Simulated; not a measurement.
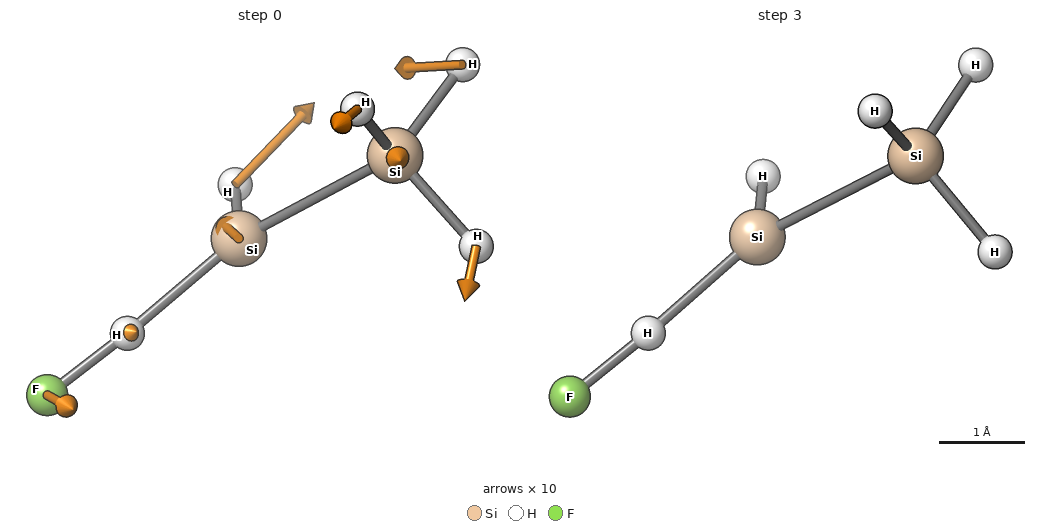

The structure of Si2H5F before (left) and after (right) a constrained relaxation, at one scale. The orange arrows give the displacements, magnified 10 times.

Style: ball-and-stick. Shown from a free direction.

The reaction that was planned forms Si1–H3, Si1–F4 and breaks H3–F4 (atoms numbered from 1 in input order).

All numbers below come from RKS PBE0-D4/def2-SVP. (held fixed: the distance between atoms 1 (Si) and 3 (H), the distance between atoms 1 (Si) and 4 (F), the distance between atoms 3 (H) and 4 (F), counting from 1; force threshold 0.04 eV/Å; at most 150 steps)

> Describe what moved and what it gained.

After 3 geometry steps the energy has fallen by 0.101 eV. The largest force component left free by the constraints goes from 0.54 to 0.034 eV/Å. The largest move after the best rigid fit is that of an H atom, 0.15 Å. By element the largest moves are H 0.15 Å, F 0.09 Å, Si 0.09 Å. Near-neighbour distances that change, for instance: Si–Si 2.314 → 2.381 Å, H–Si 1.489 → 1.518 Å, H–Si 1.471 → 1.498 Å. Bond angles that change, for instance: Si–Si–H 124.5° → 115.5°, H–Si–H 109.9° → 118.6°, Si–Si–H 146.9° → 140.7°.

Time and hardware: the PBE0-D4/def2-SVP run behind this (8 atoms in its input) took 4.8 s (wall time) on 2 threads of Arm Neoverse V2. Launch command: `dft run in.yaml --threads 2 --pin off --events-out ev --progress --plain --max-ram 4352MiB`. The host was shared, and the program was a development build.
